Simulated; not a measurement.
# 1 ML Co on Os(0001), fcc site, 2 substrate layers: which magnetic order is lowest

Wanted: the moments of 1 ML Co on Os(0001), fcc site, 2 substrate layers and the energy of each order that was tried.

Calculated with an electronic-structure code; PBEsol; plane-wave spin-polarised DFT, collinear, PAW, self-consistent single point; PAW set soft_1.

## 1. Starting point

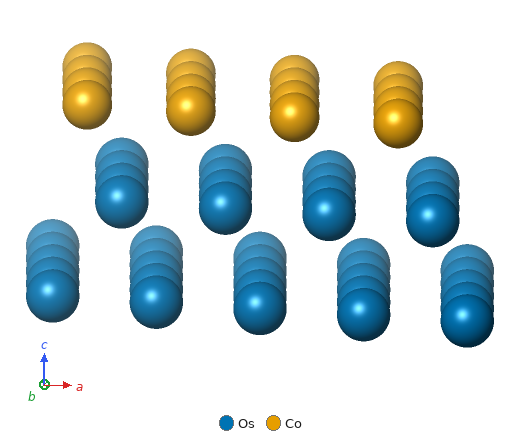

The starting structure, seen nearly edge on (osmium blue, cobalt orange). 4×4×1 cells are drawn. Some periodic images of atoms are drawn too.

The cell holds 3 atoms: 2 Os and 1 Co. Its edges and angles: a = 2.734 Å, b = 2.734 Å, c = 18.247 Å, α = 90.0°, β = 90.0°, γ = 120.0°. pseudomorphic film on the measured substrate lattice, hard-sphere layer spacings, unrelaxed, 14 A of vacuum. Vacuum lies along c.

## 2. Start 1: ferro +

A self-consistent run from these starting moments shows which magnetic state they lead to.

All moments start parallel, the simplest order.

Input file input.yaml:

```yaml
crystal:
  lattice:
    - [2.7341, 0.0, 0.0]
    - [-1.36705, 2.3678, 0.0]
    - [0.0, 0.0, 18.247237]
  atoms:
    - { symbol: Os, position: [0.0, 0.0, 0.38362] }
    - { symbol: Os, position: [0.666667, 0.333333, 0.501986] }
    - { symbol: Co, position: [0.333333, 0.666667, 0.61638], spin: 2.0 }
magnetization:
  spin_polarized: true
kpoints:
  mp_grid: { grid: [18, 18, 1] }
hamiltonian:
  xc: pbesol
  pseudopotentials: { kind: paw, paw: { folder: soft_1 }, xc_functional: pbe }
scf:
  occupations: { method: fermi_dirac, width: 0.15 }
  lower_state_search: "off"
checkpoint:
  write: ground.run
  compress: false
  write_wavefunctions: false
  write_every: 100000
```

Command:

```sh
> dft run input.yaml --threads 4 --pin off --max-ram 8192MiB --backend cpu --events-out ev --progress --plain --runs-dir out
```

Numbers of over 12 decimals in the logs are rounded to 6 here.

The program printed:

```text
Warning: the atoms were moved onto the symmetric positions of the space group found under crystal.symmetry.tolerance 1.0e-5 (fractional; no operation is sought that the atoms, as they stand in a round, miss by more than twice it, and no atom is moved by as much as it), and the run uses the moved positions. Before a round's move an operation carried an atom to 2.73e-6 Å from where it should land, the largest such dist [...]
band count auto-derived: 32 (N_el = 49.0; filled up to band 25; 31 by the electrons, moments and atoms)
Engine: dft, aarch64-unknown-linux-gnu
Pseudopotentials: kind: paw
Pseudopotential: Os, paw, valence charge 16, recommended cutoff 420 eV (normal), soft_1/Os.paw
Pseudopotential: Co, paw, valence charge 17, recommended cutoff 420 eV (normal), soft_1/Co.paw
Functional definition: PBEsol
  exchange = pbesol_x
  correlation = pbesol_c
Crystal: 3 atoms, lattice volume = 118.129 Å³
Basis set: ecut = 420 eV, 2311 PW (Γ)
Bands: 32, of which v1, the nominal top of the filled ones, is band 25 counted from 1 (24 counted from 0)
Symmetry: 6 space group operations
Space group: P3m1 (ITA 156), of the structure as read, at distance tolerance 4.9e-5 Å
Magnetic group: BNS 156.49 (UNI 1279), of the structure as read, at distance tolerance 4.9e-5 Å
k-points: 37 of 324 (time reversal used)
Non-local potential: Os, projectors of the file, l = 0: 3, l = 1: 2, l = 2: 2, l = 3: 1
Non-local potential: Co, projectors of the file, l = 0: 3, l = 1: 2, l = 2: 3, l = 3: 1
PAW form: soft (Blöchl's): semilocal exchange-correlation on the pseudo side does not see the compensation charge
PAW frozen core: Os, regenerated for the run's functional, and the local potential with it (the file was generated under x = pbe(κ = 0.804, μ = 0.219515), c = pbe(β = 0.066725))
PAW frozen core: Co, regenerated for the run's functional, and the local potential with it (the file was generated under x = pbe(κ = 0.804, μ = 0.219515), c = pbe(β = 0.066725))
PAW one-centre angular grid: Os, 590 points (default); XC on 64 Gauss nodes
PAW one-centre angular grid: Co, 590 points (default); XC on 64 Gauss nodes
Initial density: superposition of atomic densities (neutral atoms: chi_scale 0, normalization atom)
Starting moments: Σ|m| = 2 μB on 1 of 3 sites
Initial wavefunctions: pseudopotential atomic-orbital guess
Functional: x = pbesol(κ = 0.804, μ = 0.123457), c = pbesol(β = 0.046)
SCF iter   1: F=—  HF=-27596.463495 eV  |F-HF|=—  |Δ(HF+E_count)|=         —  Δρ=1.07e-1 (↑3.12e-2 ↓1.07e-1)  dr2=5.22e1  dr2_m=2.10e0  M=0.709 μB ∫|m|=0.934 μB  β_m=0.30  ethr=3.10e-3  ⟨swp⟩=8.4  Hψ=12146  notcnv=0
preconditioner: auto → LDOS  [metal: Δε(μ)=0.021 eV  Ē_g=6.747 eV  σ=0.150 eV  W_gap=0.04  n_scr=12 (ndim 8)  ℏωp=17.1 eV  f_vac=0.561  D(μ)=2.74/eV (n_scr^D=10)]
spin=Collinear: LDOS preconditioning applied to the charge; magnetization (m = ρ↑ − ρ↓) channel mixes plain (no charge-response kernel on spin).
SCF iter   2: F=—  HF=-27595.411754 eV  |F-HF|=—  |Δ(HF+E_count)|=    1.05e0  Δρ=6.98e-2 (↑2.52e-2 ↓6.98e-2)  dr2=3.05e1  dr2_m=6.70e-1  M=0.798 μB ∫|m|=1.064 μB  β_m=0.30  ethr=3.10e-3  ⟨swp⟩=2.6  Hψ=4363  notcnv=0  defer=4
SCF iter   3: F=—  HF=-27594.771512 eV  |F-HF|=—  |Δ(HF+E_count)|=   6.40e-1  Δρ=1.32e-2 (↑1.32e-2 ↓1.11e-2)  dr2=2.58e0  dr2_m=1.05e-2  M=1.171 μB ∫|m|=1.482 μB  β_m=1.00  ethr=3.10e-3  ⟨swp⟩=3.4  Hψ=4566  notcnv=0  defer=4
SCF iter   4: F=—  HF=-27594.717976 eV  |F-HF|=—  |Δ(HF+E_count)|=   5.35e-2  Δρ=1.10e-2 (↑1.10e-2 ↓3.11e-3)  dr2=2.93e-1  dr2_m=3.44e-2  M=1.220 μB ∫|m|=1.638 μB  β_m=1.00  ethr=3.10e-3  ⟨swp⟩=2.0  Hψ=3154  notcnv=0  defer=5
SCF iter   5: F=—  HF=-27594.729980 eV  |F-HF|=—  |Δ(HF+E_count)|=   1.20e-2  Δρ=9.39e-3 (↑3.48e-3 ↓9.39e-3)  dr2=1.55e-1  dr2_m=3.99e-2  M=1.327 μB ∫|m|=1.790 μB  β_m=1.00  ethr=5.98e-4  ⟨swp⟩=2.0  Hψ=3474  notcnv=0  defer=5
SCF iter   6: F=—  HF=-27594.727574 eV  |F-HF|=—  |Δ(HF+E_count)|=   2.41e-3  Δρ=1.18e-3 (↑1.18e-3 ↓9.99e-4)  dr2=2.98e-3  dr2_m=2.34e-4  M=1.325 μB ∫|m|=1.812 μB  β_m=1.00  ethr=3.15e-4  ⟨swp⟩=1.7  Hψ=2583  notcnv=0  defer=5
SCF iter   7: F=—  HF=-27594.747556 eV  |F-HF|=—  |Δ(HF+E_count)|=   2.00e-2  Δρ=1.85e-3 (↑1.29e-3 ↓1.85e-3)  dr2=3.08e-3  dr2_m=2.52e-3  M=1.350 μB ∫|m|=1.853 μB  β_m=1.00  ethr=6.08e-6  ⟨swp⟩=2.0  Hψ=4173  notcnv=0  defer=5
SCF iter   8: F=—  HF=-27594.754524 eV  |F-HF|=—  |Δ(HF+E_count)|=   6.97e-3  Δρ=1.44e-3 (↑5.96e-4 ↓1.44e-3)  dr2=1.85e-3  dr2_m=1.09e-3  M=1.368 μB ∫|m|=1.881 μB  β_m=1.00  ethr=6.08e-6  ⟨swp⟩=1.8  Hψ=2783  notcnv=0  defer=5
SCF iter   9: F=—  HF=-27594.759133 eV  |F-HF|=—  |Δ(HF+E_count)|=   4.61e-3  Δρ=1.37e-3 (↑4.76e-4 ↓1.37e-3)  dr2=3.30e-3  dr2_m=8.77e-4  M=1.383 μB ∫|m|=1.905 μB  β_m=0.30  ethr=3.77e-6  ⟨swp⟩=1.5  Hψ=2632  notcnv=0  defer=5
Mixer restart at iter 9: flushing history
spin-set hold released at iteration 9 (site moments contracting): the magnetisation degrees of freedom join the quasi-Newton model from the next iteration; the mixer history was flushed
SCF iter  10: F=—  HF=-27594.763929 eV  |F-HF|=—  |Δ(HF+E_count)|=   4.80e-3  Δρ=2.05e-3 (↑7.50e-4 ↓2.05e-3)  dr2=7.22e-3  dr2_m=2.06e-3  M=1.398 μB ∫|m|=1.924 μB  β_m=0.65  ethr=3.77e-6  ⟨swp⟩=2.0  Hψ=2890  notcnv=0  defer=5
SCF iter  11: F=—  HF=-27594.768474 eV  |F-HF|=—  |Δ(HF+E_count)|=   4.54e-3  Δρ=2.83e-3 (↑1.03e-3 ↓2.83e-3)  dr2=1.46e-2  dr2_m=3.92e-3  M=1.420 μB ∫|m|=1.955 μB  β_m=0.42  ethr=3.77e-6  ⟨swp⟩=2.0  Hψ=4120  notcnv=0  defer=5
SCF iter  12: F=—  HF=-27594.768445 eV  |F-HF|=—  |Δ(HF+E_count)|=   2.90e-5  Δρ=6.16e-4 (↑5.62e-4 ↓6.16e-4)  dr2=2.33e-3  dr2_m=3.84e-6  M=1.431 μB ∫|m|=1.980 μB  β_m=0.88  ethr=3.77e-6  ⟨swp⟩=2.0  Hψ=3055  notcnv=0  defer=5
SCF iter  13: F=—  HF=-27594.770456 eV  |F-HF|=—  |Δ(HF+E_count)|=   2.01e-3  Δρ=1.55e-3 (↑4.69e-4 ↓1.55e-3)  dr2=3.64e-3  dr2_m=3.47e-4  M=1.439 μB ∫|m|=1.999 μB  β_m=0.74  ethr=3.77e-6  ⟨swp⟩=2.3  Hψ=4392  notcnv=0  defer=5
SCF iter  14: F=—  HF=-27594.770262 eV  |F-HF|=—  |Δ(HF+E_count)|=   1.95e-4  Δρ=1.94e-4 (↑1.94e-4 ↓5.20e-5)  dr2=4.46e-5  dr2_m=1.10e-5  M=1.444 μB ∫|m|=2.005 μB  β_m=0.70  ethr=3.77e-6  ⟨swp⟩=2.3  Hψ=3691  notcnv=0  defer=5
SCF iter  15: F=—  HF=-27594.770268 eV  |F-HF|=—  |Δ(HF+E_count)|=   6.51e-6  Δρ=5.82e-5 (↑5.82e-5 ↓2.44e-5)  dr2=4.86e-6  dr2_m=6.65e-7  M=1.444 μB ∫|m|=2.004 μB  β_m=0.68  ethr=9.10e-8  ⟨swp⟩=2.8  Hψ=3899  notcnv=0  defer=5
SCF iter  16: F=—  HF=-27594.770269 eV  |F-HF|=—  |Δ(HF+E_count)|=   6.78e-7  Δρ=2.17e-5 (↑1.62e-5 ↓2.17e-5)  dr2=1.41e-6  dr2_m=8.53e-8  M=1.443 μB ∫|m|=2.003 μB  β_m=0.75  ethr=9.92e-9  ⟨swp⟩=2.3  Hψ=3606  notcnv=0  defer=5
SCF iter  17: F=—  HF=-27594.770269 eV  |F-HF|=—  |Δ(HF+E_count)|=   3.11e-7  Δρ=9.40e-6 (↑5.44e-6 ↓9.40e-6)  dr2=2.44e-7  dr2_m=1.83e-8  M=1.443 μB ∫|m|=2.003 μB  β_m=0.73  ethr=2.88e-9  ⟨swp⟩=2.3  Hψ=3364  notcnv=0  defer=5
SCF iter  18: F=-27594.770269 eV  HF=-27594.770269 eV  |F-HF|=4.09e-8  |Δ(HF+E_count)|=   1.81e-8  Δρ=3.91e-6 (↑1.49e-6 ↓3.91e-6)  dr2=6.97e-8  dr2_m=3.97e-9  M=1.443 μB ∫|m|=2.003 μB  ethr=2.04e-10  ⟨swp⟩=3.0  Hψ=5187  notcnv=0
SCF 1 converged in 18 iterations: F = -27594.770269 eV  dr2 = 6.97e-8
  greatest PAW one-centre occupation: 1.002 electrons in one spin orbital (limit 2), on the Co atom at site 2 (counted from 0), in its partial waves of l = 1
SCF converged after 18 iterations
Magnetization: 1.4430 μB (25.2215 up, 23.7785 down)
Absolute magnetization: 2.0046 μB (∫|ρ↑−ρ↓|, with the PAW one-centre terms)
Spin contamination: 0.3006 ħ² per cell (⟨S²⟩ above its minimum at these occupations)
Per-site moments (μB) at R_I (Å): [(-0.147674, 1.103523), (0.011990, 1.079529), (1.656947, 1.079529)]
Free energy (F): -27594.770269 eV
Harris-Foulkes:  -27594.770269 eV  (|F-HF|=4.09e-8)
Internal energy: -27594.484408 eV  (E = F + TS)
E sigma→0 (E₀):  -27594.627339 eV
Entropy (-TS):   -0.285861 eV (-95.287 meV/atom)
Fermi energy:    4.533617 eV
--- Per-component energies (eV) ---
  E_band       = -1283.611587
  E_kinetic    = 1266.190360
  E_local      = -49592.489834  (includes V_loc(G=0)·N_el)
  E_nonlocal   = 837.635676
  E_hartree    = 23933.759205
  E_xc         = -550.604368
  E_vxc        = -602.077295  (∫ρ·V_xc dr)
  E_paw        = -19370.069321  (= ΣΔE_a)
  E_vpaw       = -1060.387271  (= ΣTr[D̂ρ^β])
  E_aug_tail   = 0.000859  (compensation charges beyond the density's cutoff)
  E_ewald      = 15880.408599
  E_core_change = 0.684415  (= ΣΔE_core)
  E_smearing   = -0.285861  (= −TS)
  E_closure    = -0.000000  (closes the sum)
  Σ components = -27594.770269   (vs F -27594.770269, Δ=0.00e0)
```

It took 11 s on 4 threads of Arm Neoverse V1, shared host; peak memory 0.5 GiB; 40 s of CPU time.

The column dr2 measures how far the density is from self-consistency, as an energy; F and HF (Harris–Foulkes) agree once it is small.

Site moment by atom:

| atom | site moment (μB) |
| --- | --- |
| Os1 | -0.15 |
| Os2 | 0.01 |
| Co3 | 1.66 |

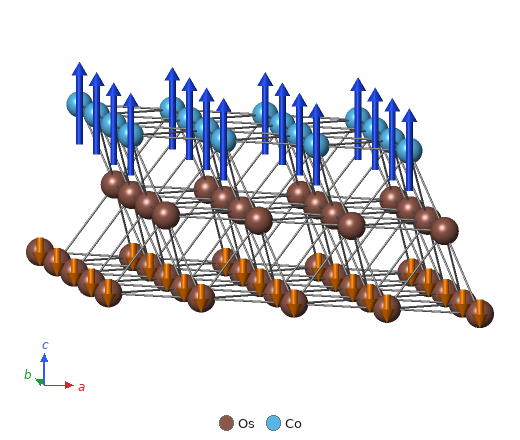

Site moment as arrows, the longest 1.66 μB. Up and down stand for the sign. Arrows give size and sign along the axis of quantisation, drawn up and down the page. Each arrow also spans its atom, so small moments look longer than they are. The two directions have two colours. 4×4×1 cells are drawn. Some periodic images of atoms are drawn too.

The run ends ferromagnetic, with moments up to 1.66 μB.

## 3. Order 2, typed as antiferro q=(0,1/2,0) +−

Wavevectors q are in fractions of the reciprocal vectors of the first cell as typed.

Now an order with opposed moments, at the same cutoff and smearing.

This order needs a doubled cell of 6 atoms.

input.yaml, the sections that differ from step 2:

```yaml
crystal:
  lattice:
    - [2.7341, 0.0, 0.0]
    - [-2.7341, 4.7356, 0.0]
    - [0.0, 0.0, 18.247237]
  atoms:
    - { symbol: Os, position: [0.0, 0.0, 0.38362] }
    - { symbol: Os, position: [0.0, 0.5, 0.38362] }
    - { symbol: Os, position: [0.666667, 0.1666665, 0.501986] }
    - { symbol: Os, position: [0.666667, 0.6666665, 0.501986] }
    - { symbol: Co, position: [0.333333, 0.3333335, 0.61638], spin: 2.0 }
    - { symbol: Co, position: [0.333333, 0.8333335, 0.61638], spin: -2.0 }
kpoints:
  mp_grid: { grid: [18, 9, 1] }
# magnetization, hamiltonian, scf, checkpoint: as in step 2
```

The program printed:

```text
[...]
Crystal: 6 atoms, lattice volume = 236.258 Å³
Basis set: ecut = 420 eV, 4599 PW (Γ)
Bands: 64, of which v1, the nominal top of the filled ones, is band 49 counted from 1 (48 counted from 0)
Symmetry: 2 space group operations
[...]
k-points: 50 of 162 (time reversal used)
[...]
Starting moments: Σ|m| = 4 μB on 2 of 6 sites
Starting magnetic order: antiferromagnet; a translation exchanges its spin sublattices: spin-degenerate at every k-point
[...]
SCF iter   1: F=—  HF=-55192.889597 eV  |F-HF|=—  |Δ(HF+E_count)|=         —  Δρ=8.42e-2 (↑8.42e-2 ↓8.42e-2)  dr2=1.15e2  dr2_m=5.03e0  M=0.000 μB ∫|m|=1.587 μB  β_m=0.30  ethr=3.10e-3  ⟨swp⟩=8.7  Hψ=15318  notcnv=0  defer=26
[...]
SCF iter  15: F=—  HF=-55189.385207 eV  |F-HF|=—  |Δ(HF+E_count)|=   2.39e-4  Δρ=8.32e-4 (↑8.32e-4 ↓8.32e-4)  dr2=1.59e-2  dr2_m=2.11e-4  M=0.000 μB ∫|m|=3.234 μB  β_m=0.30  ethr=4.46e-8  ⟨swp⟩=2.1  Hψ=4283  notcnv=0  defer=55
[...]
spin-set hold released at iteration 15 (site moments' squared step at or under half its running peak, from the soft ceiling on): the magnetisation degrees of freedom join the quasi-Newton model from the next iteration; the mixer history was flushed
SCF iter  16: F=—  HF=-55189.385774 eV  |F-HF|=—  |Δ(HF+E_count)|=   5.67e-4  Δρ=7.63e-4 (↑7.63e-4 ↓7.63e-4)  dr2=1.27e-2  dr2_m=3.42e-4  M=0.000 μB ∫|m|=3.242 μB  β_m=0.34  ethr=4.46e-8  ⟨swp⟩=2.5  Hψ=5948  notcnv=0  defer=55
[...]
SCF iter  27: F=-55189.386549 eV  HF=-55189.386549 eV  |F-HF|=3.36e-8  |Δ(HF+E_count)|=   1.23e-8  Δρ=9.00e-7 (↑9.00e-7 ↓9.00e-7)  dr2=3.77e-8  dr2_m=9.81e-10  M=0.000 μB ∫|m|=3.280 μB  ethr=2.49e-11  ⟨swp⟩=3.0  Hψ=6135  notcnv=0
SCF 1 converged in 27 iterations: F = -55189.386549 eV  dr2 = 3.77e-8
[...]
SCF converged after 27 iterations
an eigenvalue changed by more than its tolerance at an iteration that met the thresholds in force, so the SCF went on 2 times, its first undamped step at iteration 23: the last check found none over its tolerance
Magnetization: 0.0000 μB (49.0000 up, 49.0000 down)
Absolute magnetization: 3.2869 μB (∫|ρ↑−ρ↓|, with the PAW one-centre terms)
[...]
Per-site moments (μB) at R_I (Å): [(-0.042882, 1.103523), (0.042882, 1.103523), (0.010399, 1.079529), (-0.010399, 1.079529), (1.422369, 1.079529), (-1.422369, 1.079529)]
Free energy (F): -55189.386549 eV
[...]
Internal energy: -55188.759319 eV  (E = F + TS)
E sigma→0 (E₀):  -55189.072934 eV
Entropy (-TS):   -0.627230 eV (-104.538 meV/atom)
Fermi energy:    4.538542 eV
[...]
```

Wall time 46 s (4 threads); peak memory 1.2 GiB.

Site moment by atom:

| atom | site moment (μB) |
| --- | --- |
| Os1 | -0.04 |
| Os2 | 0.04 |
| Os3 | 0.01 |
| Os4 | -0.01 |
| Co5 | 1.42 |
| Co6 | -1.42 |

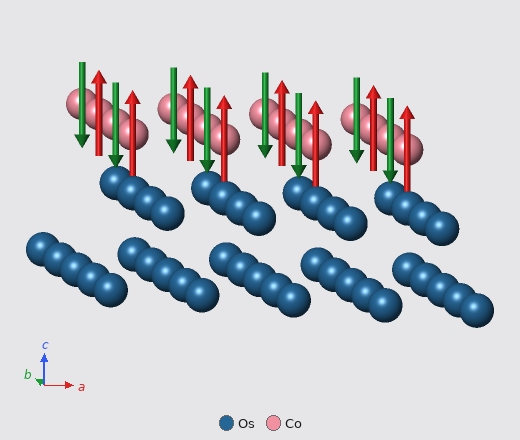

Site moment as arrows, the longest 1.42 μB. Up and down stand for the sign. Arrows give size and sign along the axis of quantisation, drawn up and down the page. The two directions have two colours. 4×2×1 cells are drawn. Some periodic images of atoms are drawn too.

The run ends antiferromagnetic, with moments up to 1.42 μB, 25.7 meV an atom above the first run in free energy.

## 4. Energies of the orders

Lowest of the starts tried; no proof of the ground state. Ranking, by row:

| typed order | final state | order kept | energy over the lowest (meV an atom) | energy (meV a magnetic atom) | largest moment (μB) | net moment (μB a cell) | atoms |
| --- | --- | --- | --- | --- | --- | --- | --- |
| ferro + | ferromagnetic | yes | 0 | 0 | 1.657 | 1.443 | 3 |
| antiferro q=(0,1/2,0) +- | antiferromagnetic | yes | 25.66 | 77 | 1.422 | 0 | 6 |

## 5. What came out

```yaml
lowest_state_found: ferromagnetic (typed ferro +)
largest_site_moment_in_that_state: 1.66 μB
net_moment_a_cell_in_that_state: 1.44 μB
next_state: antiferromagnetic, 77.0 meV a magnetic atom higher
```

**Reading.** Of the runs that finished, the ferromagnetic state from the start «ferro +» lies lowest, with moments up to 1.66 μB, 77 meV a magnetic atom below the next, an antiferromagnetic state. These are free energies at a smearing of 0.15 eV; extrapolated to zero width the step to the next state is 90.9 meV a magnetic atom.

What this leaves open: Only free energies at a smearing of 0.15 eV are compared; with states at the Fermi level the differences shift at zero width. Only 2 distinct end states were reached, which is no proof of the ground state: further patterns and wavevectors are not in the ranking. The program's own search for lower states was off in the run that this rests on.

[Logs and program files are shortened in this print: banners, set-up blocks, solver, clock and traceback lines can be left out without a mark of their own.]

[Logs are printed without paths, hosts, clocks, repeated set-up lines and the standing remarks that a program may print on its own settings, such as how far it seeks lower states.]

[Hosts, paths, dates, database ids (printed as entryN), source tags and the programs' standing remarks are cut or masked in the printed files.]

[Where a cell is said to come from a database of computed structures, the database is the Materials Project.]
